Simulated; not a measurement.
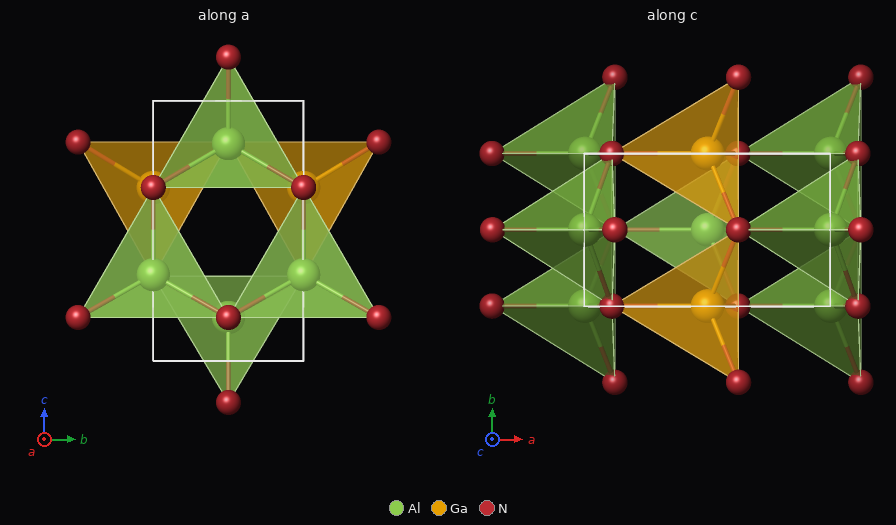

Drawn in the polyhedral manner and seen along the a axis and along the c axis. The wireframe shows the conventional unit cell. A few atoms beyond the faces are included.

Al$_{3}$GaN$_{4}$, space group Pm (No. 6), a = 5.04 Å, b = 3.12 Å, c = 5.41 Å, α = 90.00°, β = 90.04°, γ = 90.00°.

The calculation used an electronic-structure code, difference of finished runs, DFT, PBE, plane waves, PAW, with plane waves to 420 eV.

**Does it come out as a metal, or with a gap?**

An insulator at this level, with a gap of 3.58 eV.

Provenance: a structure type filled with these elements by a generator (whether the compound takes this form wasn't checked). Earlier steps of the study may have refined or changed the cell and positions. It was run through an electronic-structure code as a DFT input.
